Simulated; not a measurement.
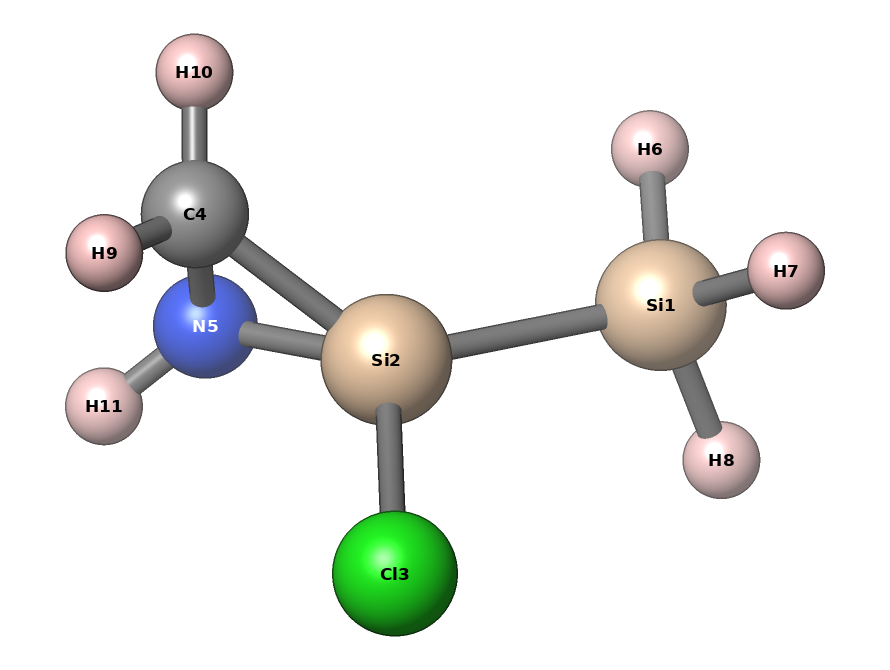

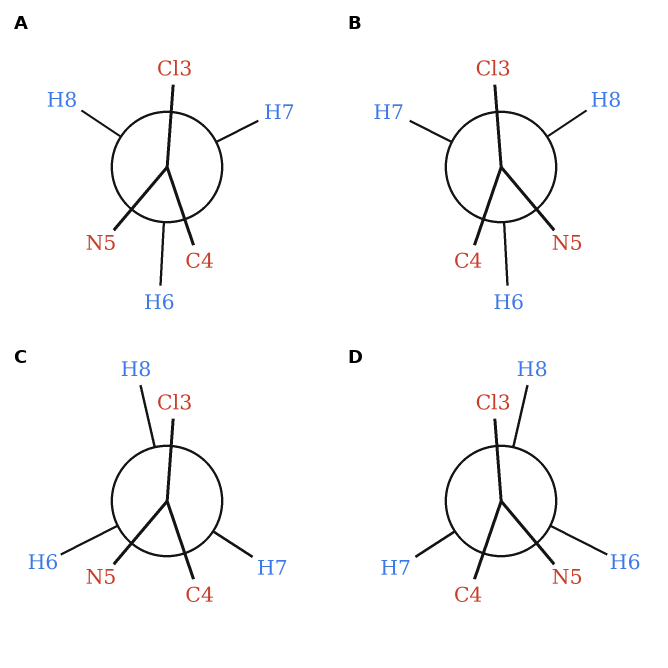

Depth is shown by fading: the farther an atom, the more it takes the colour of the background. Bonds that would overlap in a projection are set slightly apart. Computed geometry: PBE-D4/def2-SVP optimisation. No frequency run is at hand to confirm it as a minimum.

Which Newman projection shows the view along Si2–Si1, with Si2 in front?

B. The torsion angle Cl3–Si2–Si1–H6 is −179°, antiperiplanar (anti).

Run time: the run behind this (11 atoms in its input) took 13 s of wall time on 4 threads of Intel Xeon Platinum 8488C. The host was shared with other jobs. The program was a development build.
